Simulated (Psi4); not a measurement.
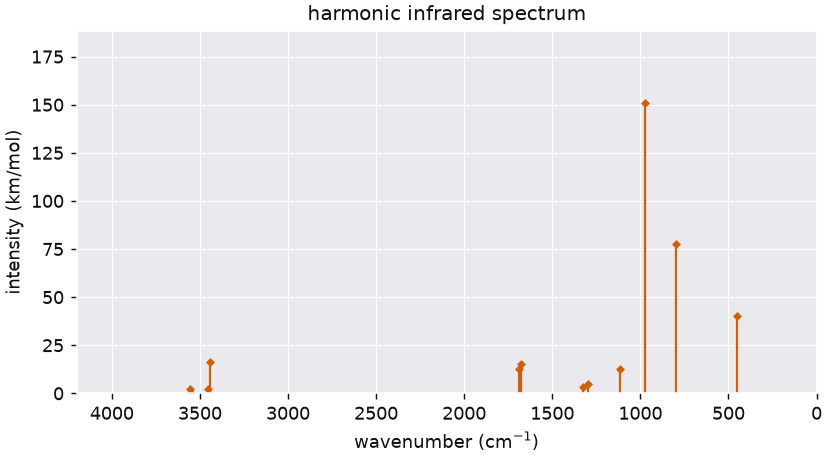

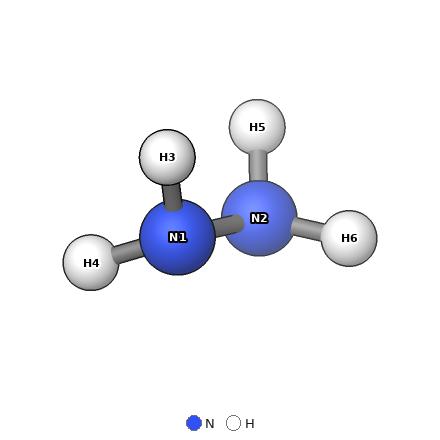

Infrared spectrum of N₂H₄, SMILES NN. Unscaled harmonic wavenumbers and double-harmonic intensities, B3LYP/def2-TZVP (dispersion D3(BJ)) with Psi4 1.11, at a geometry relaxed at this level, isolated molecule.

Which is the highest mode?

Answer. 3555.3 cm⁻¹ (2.1 km/mol).

Which lines are the most intense?

Answer. 974.4 cm⁻¹ (150.7 km/mol), 799.1 cm⁻¹ (77.4 km/mol) and 452.2 cm⁻¹ (40.0 km/mol).

List the modes.

Answer.
```tsv
cm⁻¹	km/mol
452.2	40.0
799.1	77.4
974.4	150.7
1115.3	12.4
1296.1	4.6
1325.6	3.1
1677.3	15.1
1690.6	12.8
3445.4	16.5
3453.6	2.1
3549.0	0.3
3555.3	2.1
```

The Psi4 run behind this (6 atoms in its input) took 3.1 min of wall time on one thread of Intel Xeon Platinum 8488C (Sapphire Rapids). Command: `psi4 -n 1 job.dat job.out`. The host was shared with other jobs.
